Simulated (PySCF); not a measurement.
C$_{6}$H$_{9}$O (charge −1): NMR shielding calculation

System: C$_{6}$H$_{9}$O, charge −1, SMILES C=C([O-])C1(C)CC1.
Method: GIAO B97-2/pcSseg-1 NMR shielding, non-relativistic, gas phase (PySCF 2.14.0).

The geometry comes from this level: GFN2-xTB. It belongs to a series of runs on one base structure; here: B97-2/pcSseg-1; guess vsap; level_shift 0.2. Figures and captions count atoms from 1; the log counts them from 0 in places.

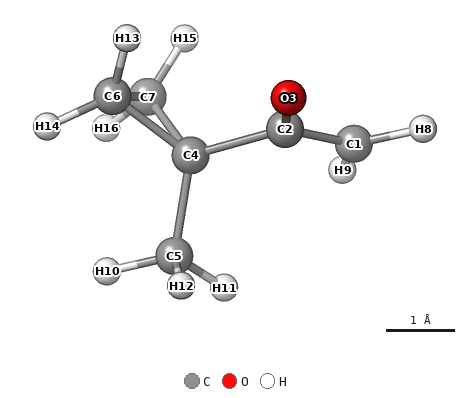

*The structure as given in the input (ball-and-stick view, seen on its broad side; atoms are numbered from 1 in the order of the input).*

Bond lengths as drawn: C–C 1.36 to 1.55 Å, C–H 1.08 to 1.09 Å and C–O 1.27 Å.

### The input
```
{"job": {"kind": "nmr", "xc": "B97-2", "basis": "pcSseg-1", "pop": false, "scf": {"guess": "vsap", "level_shift": 0.2}}, "charge": -1, "multiplicity": 1}
C      2.013538    -0.875450    -0.197098
C      1.079712    -0.521993     0.720893
O      1.147838    -0.600355     1.983195
C     -0.235914     0.034682     0.116457
C     -1.113612    -1.015119    -0.527531
C     -0.909095     1.162894     0.833398
C     -0.231031     1.410558    -0.483881
H      2.968596    -1.285259     0.096383
H      1.846946    -0.744584    -1.258085
H     -2.031794    -0.579317    -0.933168
H     -0.575221    -1.510322    -1.335684
H     -1.383476    -1.771194     0.210142
H     -0.430073     1.525307     1.731016
H     -1.992843     1.202466     0.866251
H      0.696855     1.965344    -0.485772
H     -0.858023     1.611287    -1.347928
```

The first line tells a small driver script what to run in PySCF; the rest is the geometry in Å.

Hardware: 1 CPU thread, shared host.

Command:
```bash
OMP_NUM_THREADS=1 python <driver script> task.json out
```

### Log
```
final grid: 126808 points
cycle   1  E = -306.2521742782  dE =  8.044e-01  |g| = 3.258e+00  |ddm| = 1.461e+01
cycle   2  E = -304.3309948769  dE =  1.921e+00  |g| = 4.777e+00  |ddm| = 1.445e+01
cycle   3  E = -308.6235400460  dE = -4.293e+00  |g| = 1.295e+00  |ddm| = 2.643e+00
cycle   4  E = -309.0362689110  dE = -4.127e-01  |g| = 4.878e-01  |ddm| = 1.113e+00
cycle   5  E = -309.0984321307  dE = -6.216e-02  |g| = 8.943e-02  |ddm| = 4.875e-01
cycle   6  E = -309.1015077255  dE = -3.076e-03  |g| = 5.307e-02  |ddm| = 1.682e-01
cycle   7  E = -309.1022222050  dE = -7.145e-04  |g| = 1.449e-02  |ddm| = 8.383e-02
cycle   8  E = -309.1023066799  dE = -8.447e-05  |g| = 8.224e-03  |ddm| = 3.862e-02
cycle   9  E = -309.1023307499  dE = -2.407e-05  |g| = 1.746e-03  |ddm| = 2.305e-02
cycle  10  E = -309.1023337915  dE = -3.042e-06  |g| = 7.661e-04  |ddm| = 8.805e-03
cycle  11  E = -309.1023344955  dE = -7.040e-07  |g| = 3.712e-04  |ddm| = 4.048e-03
cycle  12  E = -309.1023346728  dE = -1.774e-07  |g| = 1.886e-04  |ddm| = 2.051e-03
cycle  13  E = -309.1023347186  dE = -4.575e-08  |g| = 9.981e-05  |ddm| = 1.119e-03
cycle  14  E = -309.1023347305  dE = -1.189e-08  |g| = 5.226e-05  |ddm| = 5.503e-04
cycle  15  E = -309.1023347335  dE = -3.057e-09  |g| = 2.814e-05  |ddm| = 2.743e-04
cycle  16  E = -309.1023347344  dE = -8.786e-10  |g| = 1.181e-05  |ddm| = 1.529e-04
level shift removed, Fock matrix diagonalised once more
converged SCF energy = -309.1023347344

GIAO shielding tensors (ppm)
atom      isotropic    diamagn.    paramagn.     s11        s22        s33       span
  0 C      135.617     257.091    -121.474     71.295    147.058    188.496    117.201
  1 C        9.963     239.903    -229.939    -91.916     24.676     97.130    189.045
  2 O       18.802     403.346    -384.544   -190.709    -57.478    304.594    495.304
  3 C      159.452     252.692     -93.239    115.897    160.636    201.824     85.926
  4 C      154.669     245.603     -90.935    127.323    151.360    185.324     58.001
  5 C      174.204     254.016     -79.812    143.707    172.247    206.657     62.950
  6 C      168.122     252.422     -84.300    133.810    174.586    195.972     62.162
  7 H       29.660      31.973      -2.313     26.649     27.312     35.019      8.370
  8 H       29.512      34.885      -5.372     26.284     27.221     35.032      8.747
  9 H       31.855      31.688       0.167     27.436     29.879     38.250     10.814
 10 H       29.758      31.125      -1.367     25.542     28.814     34.917      9.375
 11 H       30.019      30.499      -0.480     26.307     27.749     36.001      9.695
 12 H       31.124      32.746      -1.622     26.167     27.986     39.219     13.052
 13 H       32.612      33.350      -0.738     27.129     29.880     40.827     13.697
 14 H       31.478      32.548      -1.071     26.448     28.644     39.341     12.893
 15 H       31.902      33.160      -1.258     27.096     28.991     39.619     12.523
```

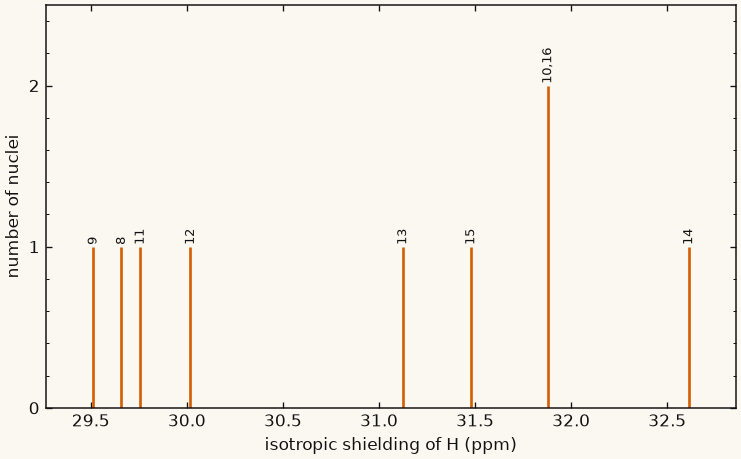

*Isotropic shieldings of the hydrogen nuclei in this fixed geometry, labelled by atom number; shielding grows to the right, so chemical shift grows to the left.*

The least shielded is H9 (29.5 ppm), the most shielded H14 (32.6 ppm).

### Summary

```tsv
quantity	value
outcome	converged
total energy	−309.102335 hartree
HOMO	0.60 eV
LUMO	5.36 eV
isotropic shielding, C	10.0 to 174.2 ppm
isotropic shielding, O	18.8 ppm
isotropic shielding, H	29.5 to 32.6 ppm
wall time	33 s
peak memory	0.73 GiB
```

Settings chosen away from the usual ones: B97-2/pcSseg-1; guess vsap; level_shift 0.2. The highest filled orbital lies above zero: either the extra electron isn't bound at this level, or the self-interaction error of the functional lifts the level.

Hardware used: one thread of Intel Xeon Platinum 8375C. The machine was shared with other jobs.
